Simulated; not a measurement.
# Geometry relaxation, with input and output: C₃H₃F₂N (part 2 of 2)

Continued. System: C₃H₃F₂N. Method: RKS PBE0-D4/STO-3G. It belongs to a series of runs on one base structure; here: end point B relaxed.

Geometry of the input (Å):
```
N  -0.1077  -1.5047  0.9154
C  0.6348  -0.4799  0.3899
C  0.0943  0.5460  -0.2360
C  -0.2971  1.5849  -0.8385
F  0.3671  2.6886  -0.9961
F  -1.6117  1.5264  -1.3638
H  0.3354  -2.3570  1.0060
H  -1.0303  -1.5187  0.4517
H  0.1859  -1.0771  1.8168
```

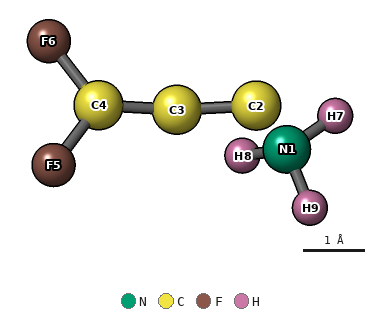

The geometry at step 19 of the log (ball-and-stick view, seen at a tilt; atoms are numbered from 1 in the order of the input).

### Trajectory as extended XYZ, continued
```
9
Properties=species:S:1:pos:R:3:forces:R:3 step=8 energy=-9931.54766
N    -0.0453   -1.4922    1.0442   -0.0312  -0.1038   0.1139
C     0.7117   -0.7144   -0.3417    0.0784   0.0159   0.0490
C     0.0902    0.4453   -0.4138   -0.0439   0.0594  -0.1403
C    -0.3360    1.6110   -0.8838   -0.0763   0.0206  -0.0467
F     0.1119    2.8554   -0.5050   -0.0138  -0.0993  -0.0046
F    -1.3451    1.7543   -1.8125    0.0813   0.0411   0.0941
H     0.3655   -2.4533    1.1719   -0.0141   0.0543  -0.0158
H    -1.0862   -1.6203    0.9333    0.0415   0.0246   0.0245
H     0.1039   -0.9773    1.9529   -0.0218  -0.0127  -0.0742
9
Properties=species:S:1:pos:R:3:forces:R:3 step=9 energy=-9931.54927
N    -0.0434   -1.4870    1.0442   -0.1391   0.1108  -0.1179
C     0.7477   -0.7267   -0.3270    0.1065   0.1923  -0.2913
C     0.0999    0.4134   -0.4837   -0.0422  -0.2555   0.2164
C    -0.3510    1.5927   -0.8894    0.0450  -0.1073   0.0157
F     0.0926    2.8141   -0.4398    0.0039   0.0250   0.0066
F    -1.3524    1.7851   -1.8125    0.0069   0.0159  -0.0309
H     0.3446   -2.4508    1.1974    0.0714  -0.0171  -0.0114
H    -1.0846   -1.5902    0.9302   -0.0576   0.0096   0.0323
H     0.1173   -0.9420    1.9261    0.0052   0.0263   0.1806
9
Properties=species:S:1:pos:R:3:forces:R:3 step=10 energy=-9931.52563 accepted=F
N    -0.0513   -1.4658    1.0486    0.2002  -0.3162  -0.1144
C     0.7230   -0.7353   -0.3696   -0.1298   0.0287   0.4696
C     0.0560    0.3964   -0.4501    0.1227   0.2852  -0.4223
C    -0.3515    1.5788   -0.8842   -0.0702   0.2538  -0.1182
F     0.0678    2.7976   -0.4000    0.0222  -0.0805  -0.0416
F    -1.2885    1.7876   -1.8705   -0.0553  -0.0159   0.1178
H     0.3670   -2.4224    1.1473   -0.0809  -0.1478   0.1894
H    -1.0949   -1.5822    0.9804   -0.0330  -0.0041  -0.0115
H     0.1432   -0.9461    1.9436    0.0241  -0.0033  -0.0688
9
Properties=species:S:1:pos:R:3:forces:R:3 step=11 energy=-9931.55630
N    -0.0458   -1.4838    1.0477    0.0142  -0.0018   0.0140
C     0.7497   -0.7144   -0.3304    0.0178   0.0691  -0.0231
C     0.0829    0.4138   -0.4730   -0.0171  -0.0516   0.0164
C    -0.3546    1.5920   -0.8950    0.0135   0.0108  -0.0241
F     0.0765    2.8142   -0.4339    0.0000  -0.0106   0.0016
F    -1.3280    1.7875   -1.8473    0.0043  -0.0115   0.0202
H     0.3404   -2.4541    1.1676   -0.0092  -0.0113  -0.0006
H    -1.0916   -1.5759    0.9621   -0.0253   0.0050  -0.0007
H     0.1412   -0.9707    1.9478    0.0017   0.0019  -0.0037
9
Properties=species:S:1:pos:R:3:forces:R:3 step=12 energy=-9931.55751
N    -0.0422   -1.4865    1.0486   -0.0200  -0.0195   0.0423
C     0.7858   -0.6871   -0.3106   -0.0314  -0.0958   0.0728
C     0.0825    0.4148   -0.4698   -0.0018   0.0788  -0.0486
C    -0.3592    1.5873   -0.9049   -0.0338   0.0381   0.0213
F     0.0337    2.8151   -0.4250    0.0095  -0.0279   0.0119
F    -1.3134    1.7730   -1.8773    0.0148  -0.0337  -0.0140
H     0.2859   -2.4837    1.1365   -0.0129   0.0903  -0.0325
H    -1.0958   -1.5127    0.9888    0.0674   0.0075  -0.0103
H     0.1934   -1.0116    1.9591    0.0082  -0.0378  -0.0429
9
Properties=species:S:1:pos:R:3:forces:R:3 step=13 energy=-9931.55863
N    -0.0414   -1.4831    1.0511   -0.0353  -0.0500   0.0115
C     0.7893   -0.6855   -0.3036   -0.0492  -0.0221   0.0646
C     0.0816    0.4133   -0.4724    0.0427   0.0154  -0.0067
C    -0.3629    1.5849   -0.9055   -0.0016   0.0841   0.0131
F     0.0227    2.8139   -0.4184   -0.0173  -0.0845  -0.0162
F    -1.3058    1.7683   -1.8890   -0.0011  -0.0127  -0.0074
H     0.2753   -2.4857    1.1215   -0.0276   0.1036  -0.0154
H    -1.0959   -1.4941    0.9955    0.0888   0.0041   0.0111
H     0.2077   -1.0237    1.9663    0.0005  -0.0379  -0.0547
9
Properties=species:S:1:pos:R:3:forces:R:3 step=14 energy=-9931.55989
N    -0.0416   -1.4778    1.0541   -0.0150  -0.0921   0.0290
C     0.7999   -0.6768   -0.2833   -0.0521   0.0523   0.0332
C     0.0860    0.4163   -0.4699    0.0905  -0.0658   0.0311
C    -0.3633    1.5821   -0.9115   -0.0246   0.1311   0.0495
F    -0.0017    2.8161   -0.4145   -0.0368  -0.1362  -0.0654
F    -1.2970    1.7510   -1.9066    0.0153   0.0179  -0.0088
H     0.2483   -2.4916    1.0855   -0.0606   0.1534   0.0088
H    -1.0974   -1.4551    1.0114    0.1153  -0.0026   0.0397
H     0.2373   -1.0557    1.9802   -0.0319  -0.0581  -0.1172
9
Properties=species:S:1:pos:R:3:forces:R:3 step=15 energy=-9931.56455
N    -0.0440   -1.4826    1.0688    0.0275   0.1885  -0.0696
C     0.8251   -0.6310   -0.2288    0.0445  -0.0499   0.0509
C     0.0916    0.4389   -0.4531   -0.0963  -0.0590  -0.0455
C    -0.3727    1.5847   -0.9332   -0.0339  -0.0268   0.0223
F    -0.0788    2.8253   -0.4258    0.0501   0.1583   0.0663
F    -1.2495    1.7322   -1.9822    0.0250  -0.1034  -0.0042
H     0.1654   -2.5074    0.9895    0.0014  -0.1074  -0.0005
H    -1.0927   -1.3773    1.1056   -0.0308   0.0069   0.0072
H     0.3261   -1.1743    2.0045    0.0124  -0.0072  -0.0269
9
Properties=species:S:1:pos:R:3:forces:R:3 step=16 energy=-9931.55832 accepted=F
N    -0.0394   -1.4690    1.0584    0.0053  -0.2123   0.0776
C     0.8574   -0.6194   -0.2074   -0.2213   0.0274   0.1280
C     0.0930    0.4296   -0.4377    0.0165   0.1085  -0.1178
C    -0.4028    1.5677   -0.9060    0.2988   0.0035  -0.2502
F    -0.1103    2.8197   -0.4167   -0.1210  -0.0134   0.0835
F    -1.2202    1.6940   -2.0067   -0.0576  -0.0397   0.1398
H     0.1074   -2.5105    0.9505   -0.0518   0.2532   0.0679
H    -1.0851   -1.3011    1.1166    0.2311  -0.0312   0.0191
H     0.3707   -1.2025    1.9945   -0.1001  -0.0960  -0.1478
9
Properties=species:S:1:pos:R:3:forces:R:3 step=17 energy=-9931.56848
N    -0.0424   -1.4734    1.0620    0.0127  -0.0145  -0.0322
C     0.8400   -0.6314   -0.2197   -0.0218   0.0009   0.0461
C     0.0979    0.4322   -0.4518   -0.0059  -0.0081  -0.0416
C    -0.3741    1.5764   -0.9276   -0.0071   0.0049   0.0396
F    -0.0997    2.8211   -0.4113    0.0052   0.0207   0.0021
F    -1.2429    1.7103   -1.9848    0.0113  -0.0329  -0.0065
H     0.1375   -2.5070    0.9760   -0.0225   0.0517   0.0160
H    -1.0894   -1.3391    1.1058    0.0419   0.0036   0.0162
H     0.3437   -1.1808    1.9970   -0.0137  -0.0262  -0.0397
9
Properties=species:S:1:pos:R:3:forces:R:3 step=18 energy=-9931.57125
N    -0.0344   -1.4692    1.0613   -0.0526   0.0146   0.0085
C     0.8715   -0.6065   -0.1815    0.0546  -0.0549  -0.0151
C     0.1128    0.4381   -0.4430   -0.0154   0.0054   0.0404
C    -0.3816    1.5685   -0.9279   -0.0156   0.0112  -0.0222
F    -0.1594    2.8236   -0.4090   -0.0143  -0.0438  -0.0116
F    -1.2218    1.6697   -2.0128    0.0275   0.0066   0.0215
H     0.0547   -2.5105    0.9252   -0.0007   0.1095  -0.0404
H    -1.0649   -1.2461    1.1329    0.0456  -0.0457   0.0562
H     0.3939   -1.2592    2.0002   -0.0292  -0.0029  -0.0372
9
Properties=species:S:1:pos:R:3:forces:R:3 step=19 energy=-9931.57198
N    -0.0357   -1.4620    1.0661    0.0112  -0.0815   0.1254
C     0.8805   -0.5986   -0.1689    0.0242  -0.0244   0.0646
C     0.1158    0.4383   -0.4426   -0.0149   0.0482  -0.0260
C    -0.3821    1.5640   -0.9357   -0.0686   0.0142  -0.0326
F    -0.2031    2.8172   -0.3951    0.0119  -0.0521  -0.0453
F    -1.1928    1.6614   -2.0449    0.0580  -0.0073   0.0906
H     0.0176   -2.5019    0.8857   -0.0324   0.2300   0.0335
H    -1.0587   -1.2089    1.1781    0.1472  -0.0776   0.0312
H     0.4293   -1.3010    2.0028   -0.1364  -0.0495  -0.2415
9
Properties=species:S:1:pos:R:3:forces:R:3 step=20 energy=-9931.57375
N    -0.0384   -1.4610    1.0646    0.0605  -0.0622   0.1285
C     0.8880   -0.5864   -0.1518   -0.0713  -0.0247   0.0261
C     0.1180    0.4461   -0.4293    0.0007   0.0471  -0.0573
C    -0.3870    1.5641   -0.9320    0.0330   0.0838  -0.0355
F    -0.1860    2.8276   -0.4212   -0.0572  -0.0990  -0.0298
F    -1.2048    1.6466   -2.0367    0.0549  -0.0055   0.0815
H     0.0183   -2.4953    0.8652   -0.0240   0.1384   0.0274
H    -1.0614   -1.2168    1.1841    0.0846  -0.0335   0.0001
H     0.4240   -1.3164    2.0026   -0.0813  -0.0445  -0.1411
9
Properties=species:S:1:pos:R:3:forces:R:3 step=21 energy=-9931.57516
N    -0.0377   -1.4611    1.0677    0.0098  -0.0199   0.0413
C     0.8845   -0.5858   -0.1501   -0.0211  -0.0021   0.0092
C     0.1180    0.4482   -0.4315    0.0067  -0.0042  -0.0205
C    -0.3820    1.5665   -0.9380   -0.0320   0.0652   0.0084
F    -0.1930    2.8284   -0.4202   -0.0205  -0.0721  -0.0363
F    -1.2016    1.6482   -2.0409    0.0551  -0.0037   0.0462
H     0.0151   -2.4925    0.8616   -0.0079   0.0609   0.0068
H    -1.0591   -1.2181    1.1935    0.0295  -0.0073   0.0020
H     0.4266   -1.3252    2.0035   -0.0196  -0.0167  -0.0570
9
Properties=species:S:1:pos:R:3:forces:R:3 step=22 energy=-9931.57596
N    -0.0352   -1.4596    1.0725   -0.0374  -0.0258  -0.0110
C     0.8826   -0.5807   -0.1437    0.0151   0.0305   0.0257
C     0.1136    0.4498   -0.4310    0.0015  -0.0326   0.0126
C    -0.3873    1.5664   -0.9398    0.0018   0.0342  -0.0469
F    -0.2139    2.8274   -0.4171   -0.0070  -0.0289  -0.0117
F    -1.1795    1.6474   -2.0622    0.0089  -0.0072   0.0497
H    -0.0044   -2.4867    0.8449   -0.0017   0.0246   0.0016
H    -1.0502   -1.2029    1.2189    0.0117   0.0019   0.0072
H     0.4449   -1.3525    2.0031    0.0071   0.0032  -0.0271
9
Properties=species:S:1:pos:R:3:forces:R:3 step=23 energy=-9931.57699
N    -0.0349   -1.4564    1.0749   -0.0254  -0.0585   0.0294
C     0.8918   -0.5679   -0.1238    0.0159   0.0332   0.0065
C     0.1182    0.4552   -0.4248    0.0089  -0.0411   0.0165
C    -0.3864    1.5650   -0.9448   -0.0284   0.0213  -0.0310
F    -0.2363    2.8291   -0.4229    0.0016  -0.0188  -0.0129
F    -1.1695    1.6321   -2.0745    0.0205  -0.0017   0.0402
H    -0.0335   -2.4773    0.8142   -0.0037   0.0749   0.0188
H    -1.0417   -1.1795    1.2459    0.0353  -0.0064   0.0008
H     0.4630   -1.3917    2.0013   -0.0248  -0.0028  -0.0683
9
Properties=species:S:1:pos:R:3:forces:R:3 step=24 energy=-9931.57751
N    -0.0345   -1.4525    1.0774   -0.0029  -0.1086   0.0736
C     0.9019   -0.5541   -0.1027    0.0022   0.0376  -0.0073
C     0.1222    0.4604   -0.4172    0.0168  -0.0322   0.0103
C    -0.3872    1.5627   -0.9484   -0.0260   0.0098  -0.0146
F    -0.2583    2.8306   -0.4304    0.0013  -0.0171  -0.0103
F    -1.1582    1.6152   -2.0870    0.0174   0.0039   0.0246
H    -0.0642   -2.4646    0.7814   -0.0040   0.1251   0.0416
H    -1.0315   -1.1556    1.2744    0.0550  -0.0139  -0.0082
H     0.4804   -1.4336    1.9979   -0.0598  -0.0045  -0.1096
9
Properties=species:S:1:pos:R:3:forces:R:3 step=25 energy=-9931.57789
N    -0.0342   -1.4518    1.0774   -0.0046  -0.0739   0.0567
C     0.9046   -0.5519   -0.0996   -0.0016   0.0268  -0.0042
C     0.1232    0.4606   -0.4158    0.0133  -0.0145  -0.0011
C    -0.3879    1.5615   -0.9482   -0.0146   0.0077  -0.0087
F    -0.2616    2.8300   -0.4311   -0.0013  -0.0150  -0.0070
F    -1.1567    1.6120   -2.0881    0.0111   0.0032   0.0165
H    -0.0695   -2.4612    0.7772   -0.0038   0.0739   0.0232
H    -1.0290   -1.1510    1.2776    0.0366  -0.0064  -0.0083
H     0.4818   -1.4398    1.9961   -0.0351  -0.0019  -0.0672
9
Properties=species:S:1:pos:R:3:forces:R:3 step=26 energy=-9931.57830
N    -0.0333   -1.4503    1.0792   -0.0088  -0.0224   0.0301
C     0.9111   -0.5440   -0.0888   -0.0001   0.0131  -0.0040
C     0.1252    0.4624   -0.4124    0.0066   0.0019  -0.0089
C    -0.3895    1.5593   -0.9498    0.0014   0.0013   0.0033
F    -0.2751    2.8291   -0.4334   -0.0026  -0.0086  -0.0021
F    -1.1490    1.6037   -2.0956   -0.0007   0.0025   0.0009
H    -0.0883   -2.4520    0.7615   -0.0030   0.0121   0.0006
H    -1.0205   -1.1364    1.2926    0.0132  -0.0001  -0.0060
H     0.4899   -1.4635    1.9923   -0.0060   0.0002  -0.0138
9
Properties=species:S:1:pos:R:3:forces:R:3 step=27 energy=-9931.57840
N    -0.0322   -1.4483    1.0819   -0.0101  -0.0013   0.0072
C     0.9182   -0.5365   -0.0784    0.0117   0.0045   0.0000
C     0.1287    0.4640   -0.4112    0.0065   0.0045  -0.0082
C    -0.3881    1.5573   -0.9538   -0.0309  -0.0055   0.0282
F    -0.2938    2.8267   -0.4324    0.0124  -0.0056  -0.0117
F    -1.1405    1.5958   -2.1044    0.0061   0.0044  -0.0087
H    -0.1100   -2.4419    0.7450   -0.0021   0.0013  -0.0017
H    -1.0109   -1.1190    1.3098    0.0086  -0.0031  -0.0020
H     0.4993   -1.4895    1.9890   -0.0022   0.0009  -0.0030
9
Properties=species:S:1:pos:R:3:forces:R:3 step=28 energy=-9931.57775 accepted=F
N    -0.0293   -1.4469    1.0881    0.0067  -0.0749   0.0283
C     0.9281   -0.5189   -0.0573   -0.0133   0.0085   0.0055
C     0.1283    0.4686   -0.4050    0.0005  -0.0101   0.0089
C    -0.3973    1.5538   -0.9554    0.0402   0.0170  -0.0324
F    -0.3187    2.8268   -0.4395   -0.0163  -0.0255  -0.0059
F    -1.1195    1.5833   -2.1261   -0.0078   0.0009   0.0345
H    -0.1468   -2.4254    0.7121    0.0091   0.1206   0.0592
H    -0.9932   -1.0922    1.3444    0.0596  -0.0416  -0.0012
H     0.5189   -1.5406    1.9840   -0.0787   0.0050  -0.0970
9
Properties=species:S:1:pos:R:3:forces:R:3 step=29 energy=-9931.57851
N    -0.0316   -1.4486    1.0829   -0.0025   0.0058   0.0057
C     0.9209   -0.5313   -0.0727    0.0000  -0.0031  -0.0061
C     0.1286    0.4658   -0.4086    0.0021  -0.0006  -0.0041
C    -0.3913    1.5567   -0.9531    0.0029   0.0041   0.0074
F    -0.2944    2.8282   -0.4376   -0.0045  -0.0061  -0.0015
F    -1.1393    1.5922   -2.1067    0.0010   0.0012  -0.0019
H    -0.1156   -2.4389    0.7378    0.0004   0.0027  -0.0017
H    -1.0079   -1.1157    1.3148    0.0022  -0.0025   0.0008
H     0.5013   -1.4999    1.9885   -0.0017  -0.0015   0.0013
```

### Key numbers

| quantity | value |
| --- | --- |
| outcome | converged |
| total energy | −9931.5785 eV |
| mean-field energy | −9931.4587 eV |
| largest force (length of the vector) at the end | 0.009 eV/Å |
| wall time | 57 s |
| peak memory | 0.12 GiB |

Hardware: one thread of Arm Neoverse V1. The host was shared with other jobs. The program was a development build.
